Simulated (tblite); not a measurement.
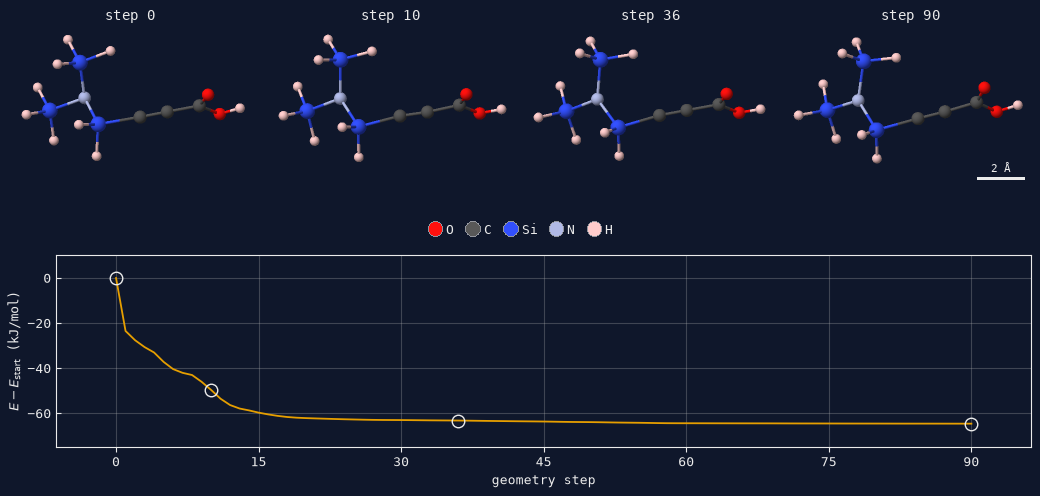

Frames of a relaxation of C3H9NO2Si3, marked on the history of the run. Style: ball-and-stick. Shown at a tilt.

Method: tblite 0.8.0, GFN2-xTB geometry optimisation, gas phase. 

### Describe the path.

The largest moves after the best rigid fit, 0.53 Å, are those of H atoms. Largest moves by element: H 0.53 Å, N 0.49 Å, O 0.36 Å, Si 0.32 Å, C 0.19 Å. Among the contacts that change: N–Si 1.689 → 1.749 Å, H–Si 1.485 → 1.460 Å, C–O 1.225 → 1.204 Å, C–C 1.431 → 1.439 Å. Among the angles between lasting bonds that change: Si–N–Si 108.9° → 119.0°, Si–N–Si 109.6° → 119.4°, Si–N–Si 110.2° → 119.7°. Over 90 geometry steps the energy falls by 64.6 kJ/mol. From step 0 to 10: the N atom moves most (0.26 Å), energy −49.6 kJ/mol. From step 10 to 36: an H atom moves most (0.31 Å), energy −13.6 kJ/mol. From step 36 to 90: an O atom moves most (0.31 Å), energy −1.39 kJ/mol.

| step | E − E(0), kJ/mol |
| --- | --- |
| 0 | 0.00 |
| 1 | -23.46 |
| 2 | -27.55 |
| 3 | -30.59 |
| 4 | -33.00 |
| 5 | -37.14 |
| 6 | -40.35 |
| 7 | -42.02 |
| 8 | -42.99 |
| 9 | -45.99 |
| 10 | -49.58 |
| 14 | -58.68 |
| 18 | -61.59 |
| 23 | -62.48 |
| 27 | -62.86 |
| 31 | -62.98 |
| 35 | -63.13 |
| 39 | -63.33 |
| 44 | -63.55 |
| 48 | -63.79 |
| 52 | -64.00 |
| 56 | -64.22 |
| 61 | -64.37 |
| 65 | -64.40 |
| 69 | -64.42 |
| 73 | -64.46 |
| 77 | -64.49 |
| 82 | -64.52 |
| 86 | -64.53 |
| 90 | -64.55 |

Run time: the GFN2-xTB geometry optimisation behind this (18 atoms in its input) needed 1.6 s of wall time on one thread of Arm Neoverse N1, with a peak memory of 0.18 GiB. The host was shared with other jobs, which can slow a run.
